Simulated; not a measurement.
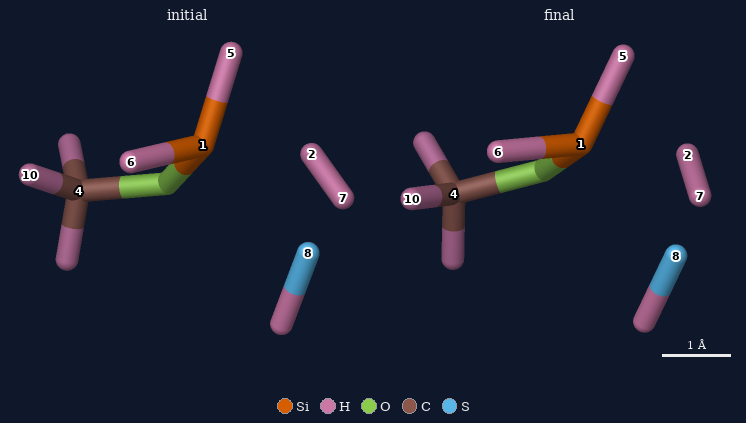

The structure of CH8OSSi before (left) and after (right) a constrained relaxation, at one scale.

Style: stick. Shown at a tilt.

The reaction that was planned forms Si1–S8, H2–H7 and breaks Si1–H2, H7–S8 (atoms numbered from 1 in input order).

Level of theory: RKS PBE0-D4/def2-SVP.

Input
```yaml
crystal:
  periodic: [false, false, false]
  atoms:
    - {symbol: Si, position_ang: [0.169400, 0.869900, 0.314600]}
    - {symbol: H, position_ang: [1.341100, 0.865100, -1.152400]}
    - {symbol: O, position_ang: [-0.480200, -0.318800, -0.564500]}
    - {symbol: C, position_ang: [-1.707500, -0.965200, -0.387200]}
    - {symbol: H, position_ang: [0.036200, 2.279900, 0.000600]}
    - {symbol: H, position_ang: [-0.360900, 0.706400, 1.681300]}
    - {symbol: H, position_ang: [2.178100, 0.635400, -0.700300]}
    - {symbol: S, position_ang: [2.524200, 0.325900, 1.036100]}
    - {symbol: H, position_ang: [-2.359300, -0.708300, -1.224900]}
    - {symbol: H, position_ang: [-2.196100, -0.667900, 0.541400]}
    - {symbol: H, position_ang: [-1.544800, -2.043900, -0.378600]}
    - {symbol: H, position_ang: [2.399900, -0.978500, 0.833900]}
basis:
  gaussian: {orbitals: def2-SVP}
hamiltonian: {xc: pbe0, dispersion: d4}
relax: {f_tol: 0.08, max_steps: 120, escape_saddle: false, constraints: [{distance: [0, 7]}, {distance: [1, 6]}, {distance: [0, 1]}, {distance: [6, 7]}]}
```

Summarise the run.

Answer. The largest move after the best rigid fit is that of H10, 0.41 Å. Largest moves by element: H 0.41 Å, O 0.24 Å, S 0.12 Å, Si 0.09 Å, C 0.06 Å. Some distances before and after: Si1–H7 2.263 → 1.946 Å, Si1–O3 1.615 → 1.658 Å, Si1–H5 1.451 → 1.483 Å, Si1–H6 1.475 → 1.502 Å. Bond angles that change, for instance: O3–Si1–H6 106.2° → 101.8°, Si1–O3–C4 128.6° → 125.3°. Among other motions, groups turn about Si1–O3 by about 30°. The optimiser took 9 steps.

Time and hardware: the PBE0-D4/def2-SVP run behind this (12 atoms in its input) took 13 s of wall time on 4 threads (processor not recorded). The program was a development build.
